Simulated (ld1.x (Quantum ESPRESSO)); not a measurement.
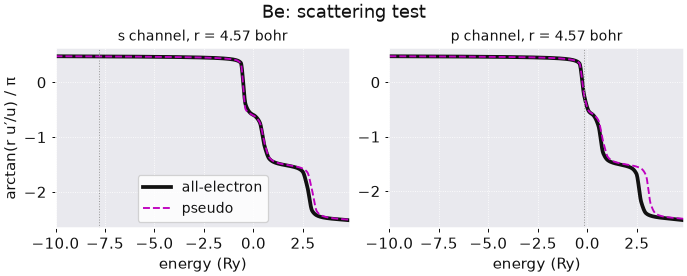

Unwrapped phase arctan(r u′/u) in units of π against energy, all-electron (solid) and pseudo (dashed); the pseudo phase is matched to the all-electron one at the reference energy. Here u = r R(r). A near-vertical step is a level narrower than the spacing of the points behind the curves. The dotted line marks the reference energy of the channel.

Be, norm-conserving RRKJ (Kleinman–Bylander form), made with ld1.x (Quantum ESPRESSO) 7.5 (PBE, scalar-relativistic). Core none, reference 1s2 2s2 2p0. Waves: 1s (bound): rc 0.40 bohr; 2p (bound, empty): rc 4.20 bohr. Local part: the p channel. Core correction: none.

**Give the range of good agreement (0.05 rad in phase) for each channel.**

s: up to about -0.6 Ry; p: up to about 0.3 Ry.

**What does the plot say about ghosts?**

Going away from the reference energies, the phases part by more than π/2 in: p at about 2.7 Ry (above its reference energy, pseudo phase higher). Such a step is either a state that only one of the two atoms has or an ordinary level shifted in energy. The separate test gives: no ghost state below the valence levels in the s, p, d, f channels.

The potential isn't sound: the pseudo-atom misses its own reference levels by up to 0.72 eV.

The run behind this took 2.5 s on one thread (processor not recorded).
